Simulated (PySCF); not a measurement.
**Al₂F₄HN: density, localisation and related maps**

| atom | x (Å) | y (Å) | z (Å) |
| --- | --- | --- | --- |
| Al | 0.5074 | -0.7938 | -1.3491 |
| F | 0.0734 | -0.9327 | -2.9381 |
| F | 1.8252 | -1.6318 | -0.8154 |
| N | -0.4369 | 0.2286 | -0.2578 |
| Al | -0.2476 | 0.6537 | 1.4493 |
| F | 1.0349 | 0.1115 | 2.3347 |
| F | -1.3670 | 1.6191 | 2.1892 |
| H | -1.2510 | 0.6597 | -0.6966 |

Geometry: PBE0-D3(BJ)/def2-SVP.

Method: PBE0/pcSseg-1 Al:pcSseg-2, SCF density, gas phase, non-relativistic (PySCF 2.14.0).

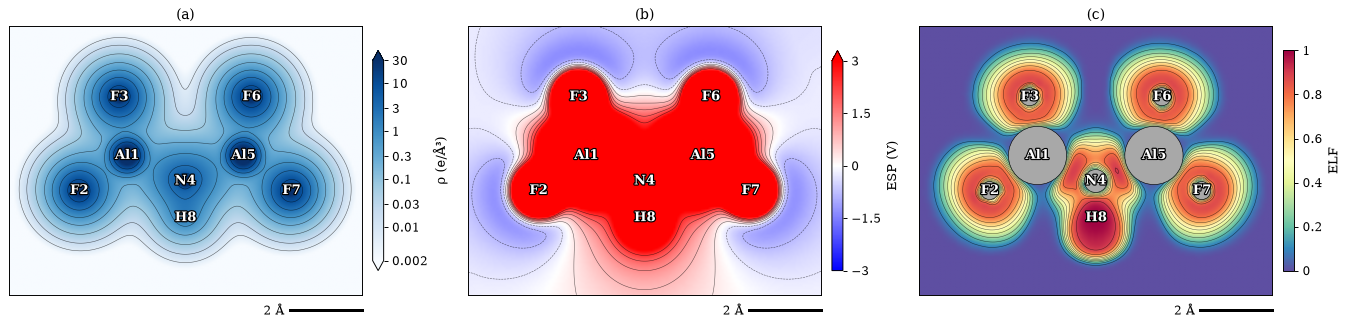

Figure 1. (a) total electron density; (b) electrostatic potential; (c) electron localisation function on the molecular plane. Grey discs cover the atomic cores in the ELF map.

Describe what can be read from this map.

Answer. Atoms in the plane: Al, F, N and H. Al–F (1.65 Å): ρ at the midpoint is about 0.93 e/Å³; the ELF peaks at about 0.85 in the valence shell of F, 0.5 Å from its nucleus, and is about 0.35 at the midpoint. Al–N (1.77 Å): the density is about 0.9 e/Å³ at the midpoint; the ELF peaks at about 0.90 in the valence shell of N, 0.7 Å from its nucleus, and is about 0.70 at the midpoint. N–H (1.02 Å): ρ is about 2.7 e/Å³ halfway; the ELF climbs to about 1 towards the hydrogen, as it does in any bond to H (an ordinary covalent bond to hydrogen). The ELF also peaks beside F7, F2, F6 and F3, away from the bonds: lone-pair regions. In this plane, outside the dense part of the molecule, the potential is most negative (−1.3 V) near F3 and F6.

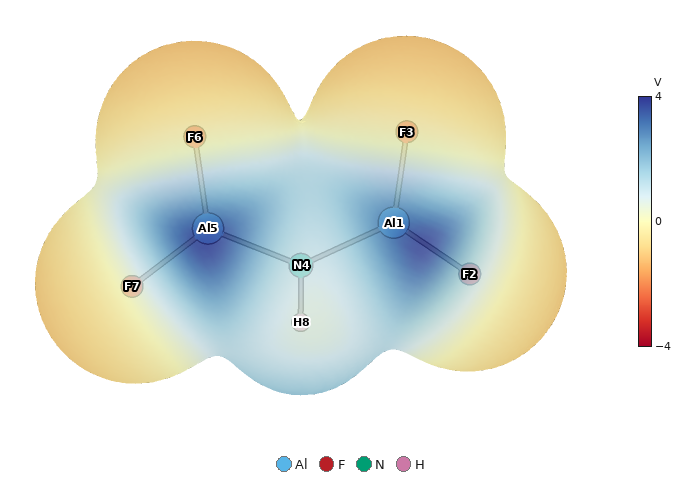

Figure 2. The electrostatic potential painted on the density surface at 0.001 e/bohr³, seen at a tilt; the colour scale runs from red (negative) to blue (positive).

Describe the electrostatic potential map.

Answer. The most negative region (about −1.1 V) lies over F3 and F6, the most positive (about +3.8 V) over Al1 and Al5.

Time and hardware: the PBE0/pcSseg-1 Al:pcSseg-2 NMR shielding run behind this (8 atoms in its input) needed 21 s of wall time on one thread of Arm Neoverse V1, with a peak memory of 0.99 GiB. The host was shared with other jobs, which can slow a run.
